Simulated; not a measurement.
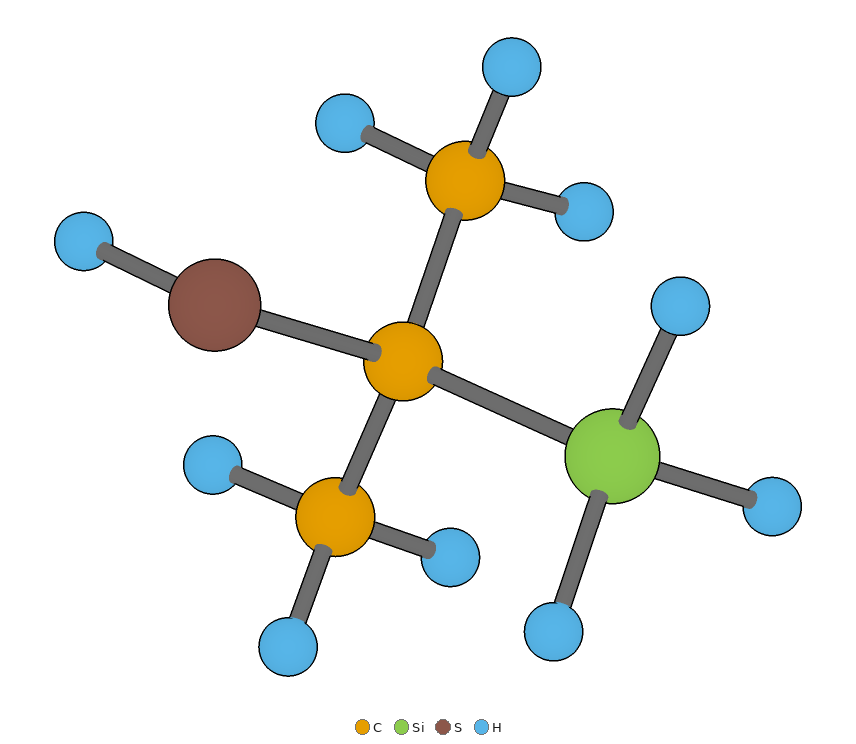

The picture comes from a calculation with the program.

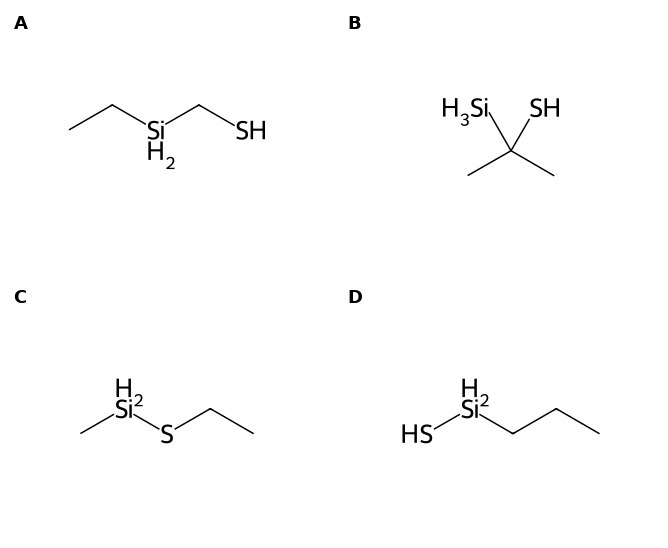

The first picture shows one of the molecules drawn in the second. Which?

Answer. B, `CC(C)([SiH3])S`.

Run times: 4 timed runs behind this took 12 to 24 s of wall time each, on 2 threads of AMD EPYC 7R13, plus one NVIDIA H100 GPU for 2 of the runs. Shared hosts and GPUs; development build.
